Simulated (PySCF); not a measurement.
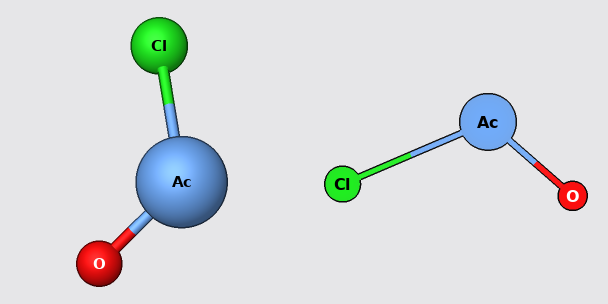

The same structure drawn twice, from different directions.

Charge 0, singlet. Computed geometry: B3LYP/RSC97/def2-SVP with core potentials optimisation.

Which formula does it have?

Answer. AcClO, 3 atoms: 1 actinium, 1 chlorine and 1 oxygen.

What is the point group of this geometry?

Answer. Cs.

How many bonds of each kind are drawn?

Answer. 1 Ac–O, 1 Ac–Cl. Sticks follow a distance rule.

More results for the same structure follow; atom numbers are the same in all pictures, views and colours differ.

## Shape

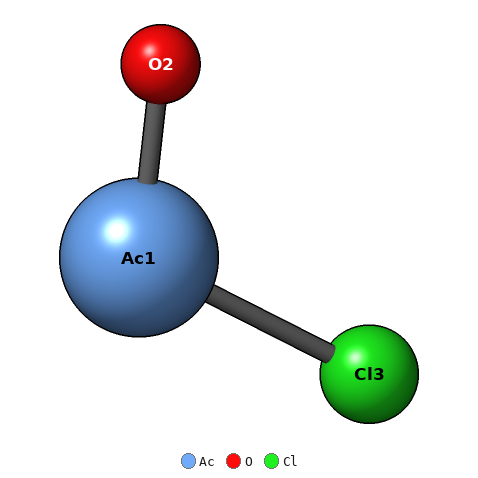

Numbered structure.

Estimate the angles O2–Ac1–Cl3.

```
     angle  degrees
O2–Ac1–Cl3    114.7
```

## Vibrations

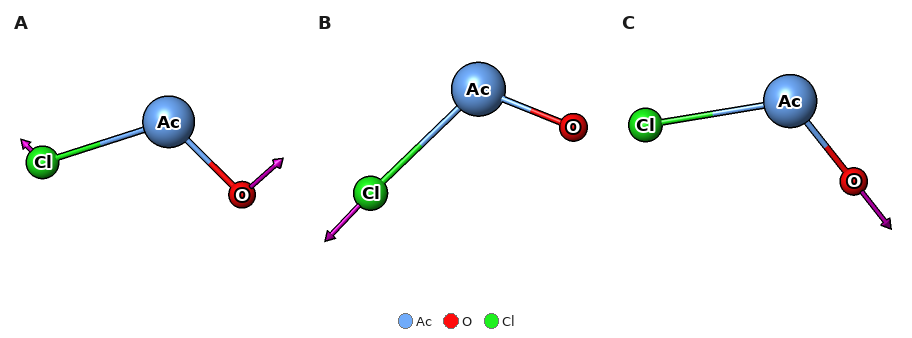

3 normal modes of one molecule or complex, as arrows. Harmonic vibrations computed with RKS-based B3LYP, Ac Stuttgart RSC 1997 with ECP60, O def2-SVP, Cl def2-SVP; scalar-relativistic core potentials; density fitting (PySCF 2.14.0) at a stationary point of the same level.

Match the panels to the wavenumbers 111 cm⁻¹, 282 cm⁻¹, 759 cm⁻¹.

Answer. A: 111 cm⁻¹, Cl–Ac–O bending
B: 282 cm⁻¹, Ac–Cl stretching
C: 759 cm⁻¹, Ac–O stretching

## Dipole moment

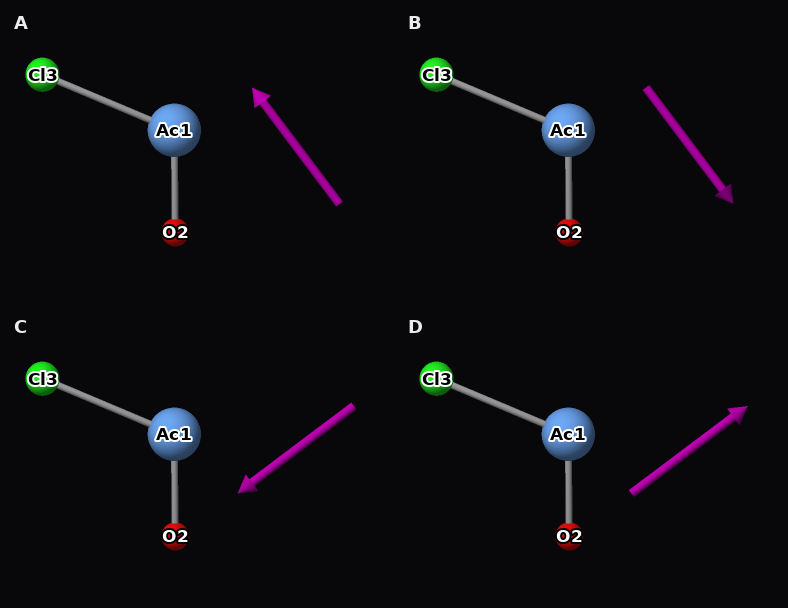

The same molecule four times, each with an arrow. Method: RKS-based B3LYP, Ac Stuttgart RSC 1997 with ECP60, O def2-SVP, Cl def2-SVP; scalar-relativistic core potentials; density fitting (PySCF 2.14.0).

Which arrow points along the dipole moment, from the negative to the positive end?

Answer. D. The dipole moment is 8.06 D; it points from the side of Cl3 to the side of Ac1 (the outermost atoms at the two ends).

## Bond orders

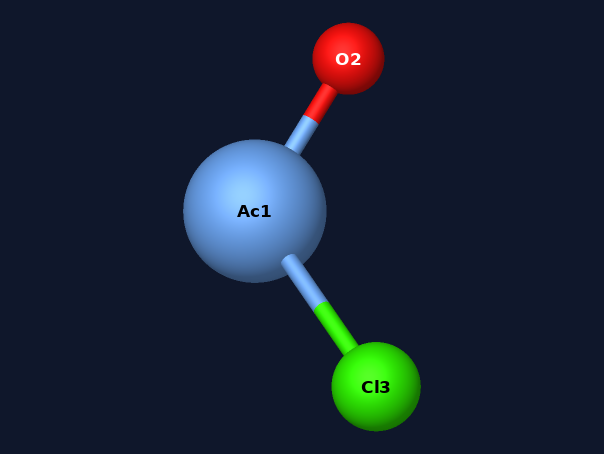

Every bond is drawn as one stick. Level of theory: B3LYP/RSC97/def2-SVP, core potentials on Ac (PySCF 2.14.0).

List the Mayer bond orders of Ac1–O2, Ac1–Cl3.

```
   bond  Mayer order  length (Å)
 Ac1–O2         2.38       1.967
Ac1–Cl3         1.21       2.749
```

## Charges

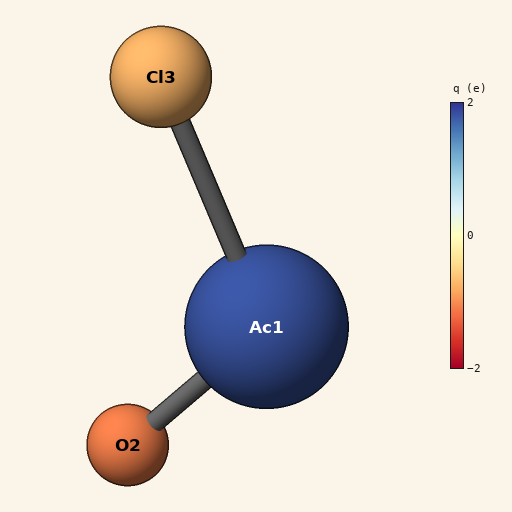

Atoms are coloured by their atomic polar tensor charges. Level of theory: RKS-based B3LYP, Ac Stuttgart RSC 1997 with ECP60, O def2-SVP, Cl def2-SVP; scalar-relativistic core potentials; density fitting (PySCF 2.14.0).

List the atomic polar tensor charges.

| atom | value (e) |
| --- | --- |
| Ac1 | 1.79 |
| O2 | −1.07 |
| Cl3 | −0.73 |

The search tried a few shapes and spins; others may lie lower.

Run time: the PySCF run behind this (3 atoms in its input) took 59 s of wall time on 4 threads (processor not recorded).
